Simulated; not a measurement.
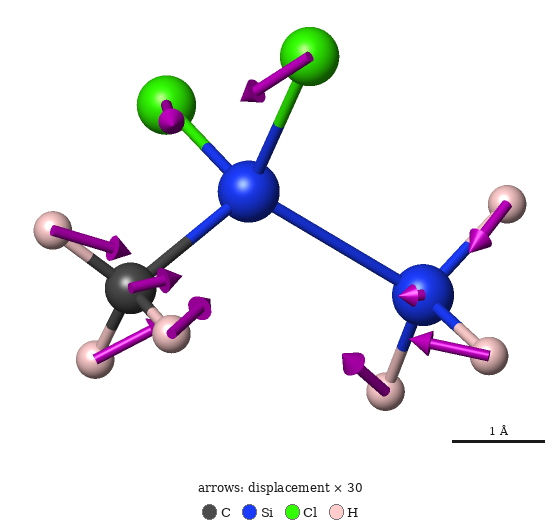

This is a relaxation of CH₆Cl₂Si₂. The starting structure is drawn; purple arrows show the displacements, 30 times their true length. The two geometries are superimposed by the best rigid fit.

The picture is a ball-and-stick view, seen at a tilt.

The start comes from PBE-D4/def2-SVP.

These are results of an electronic-structure code, RKS PBE0-D4/def2-TZVP, not measurements.

The input:
```yaml
crystal:
  periodic: [false, false, false]
  atoms:
    - {symbol: C, position_ang: [-1.740723, 0.247513, 0.308424]}
    - {symbol: Si, position_ang: [-0.095784, 0.460561, -0.562545]}
    - {symbol: Si, position_ang: [1.712862, -0.739707, 0.331802]}
    - {symbol: Cl, position_ang: [-0.312242, -0.133995, -2.555733]}
    - {symbol: Cl, position_ang: [0.423958, 2.485797, -0.526870]}
    - {symbol: H, position_ang: [-2.051816, -0.816396, 0.284396]}
    - {symbol: H, position_ang: [-1.659906, 0.574522, 1.364731]}
    - {symbol: H, position_ang: [-2.518869, 0.856794, -0.193792]}
    - {symbol: H, position_ang: [1.950777, -0.320229, 1.758033]}
    - {symbol: H, position_ang: [2.941164, -0.456518, -0.486032]}
    - {symbol: H, position_ang: [1.415979, -2.215340, 0.298287]}
basis:
  gaussian: {orbitals: def2-TZVP}
hamiltonian: {xc: pbe0, dispersion: d4}
relax: {f_tol: 0.005, max_steps: 150}
```

### What happened in the run?

The energy falls by 4.27 kJ/mol in 6 geometry steps. The largest force component goes from 0.52 to 0.0014 eV/Å. Cl5 moves most after the best rigid fit: 0.035 Å. By element the largest moves are Cl 0.035 Å, H 0.033 Å, C 0.022 Å, Si 0.010 Å. Near-neighbour distances that change, for instance: Si2–Cl4 2.091 → 2.061 Å, C1–Si2 1.873 → 1.854 Å, Si3–H11 1.506 → 1.487 Å, Si3–H10 1.503 → 1.485 Å.

Cost: a run of the PBE0-D4/def2-TZVP relaxation behind this (11 atoms in its input) needed 33 s of wall time on 4 threads (processor not recorded). The program was a development build.
